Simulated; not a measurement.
```xyz
13

C    -1.5025    1.2522   -0.8241
C    -1.5459   -0.0011    0.0022
C    -0.2804   -0.1590    0.8423
F     1.5059    2.1790    1.1250
F     0.7984    0.8914    3.1853
F    -0.9634    2.3645    2.0757
O    -0.6663    2.1089   -0.6421
Si    0.2614    1.3758    1.7394
H    -2.2895    1.3762   -1.6100
H    -2.4529    0.0753    0.6347
H    -1.7354   -0.8653   -0.6599
H    -0.4081   -0.9528    1.5953
H     0.5619   -0.4722    0.2003
```

Geometry: r2SCAN-D4/def2-SVP.

The calculation used isolated molecule in a Gaussian basis; Kohn-Sham density functional theory, functional PBE0.

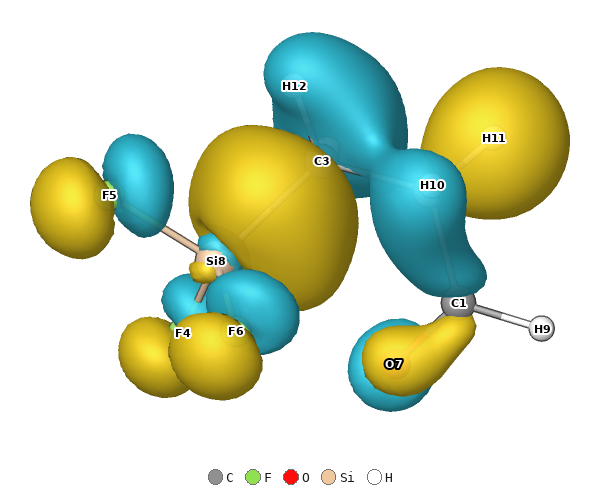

C₃H₅F₃OSi (SMILES O=CCC[Si](F)(F)F). The HOMO−1 at ±0.08 Å⁻³ᐟ² (yellow and cyan are the two phases), seen across its widest extent.

> Where does this orbital lie, and at what energy?

Its weight (Hirshfeld) is mainly on C3 (about 30 %), Si8 (about 15 %), C2 (about 10 %), H11 (about 10 %) and F5 (about 5 %). Its energy is −9.92 eV.

Timing: the run behind this (13 atoms in its input) took 7.2 s (wall time) on 4 threads of Arm Neoverse V1. Command: `dft run input.yaml --threads 4 --pin off --max-ram 7830MiB --events-out events.jsonl --progress --plain --runs-dir runs`. The host was shared, and the program was a development build.
